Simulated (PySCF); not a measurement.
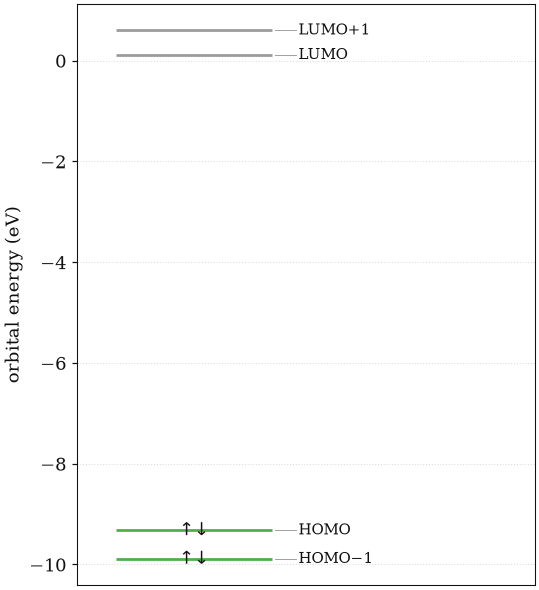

Kohn-Sham orbital energies near the frontier, CAM-B3LYP/def2-SVPD with PySCF 2.14.0, at a GFN2-xTB geometry (no frequency check), isolated molecule; empty levels in grey, levels within 0.03 eV side by side.

Which molecule has this level scheme?
A. C₃H₉FGeSi, SMILES F[C@@H]1C[SiH2][GeH2][CH2]1, singlet
B. C₅H₉BClN, SMILES C=C([BH2-][N+]#CC)CCl
C. CH₉FSi₃, SMILES C[Si](F)([SiH3])[SiH3]

Answer. C. HOMO −9.32 eV, LUMO 0.11 eV, separation 9.43 eV.

Note: the tight-binding geometry is rougher than a DFT one and adds to the error; empty levels above zero depend strongly on the basis.

Time and hardware: 3 timed runs behind this (TDDFT CAM-B3LYP/def2-SVPD; inputs of 14 to 17 atoms) needed 62 s to 1.8 min of wall time each, on one thread of Arm Neoverse N1. The hosts were shared, so the times are rough.
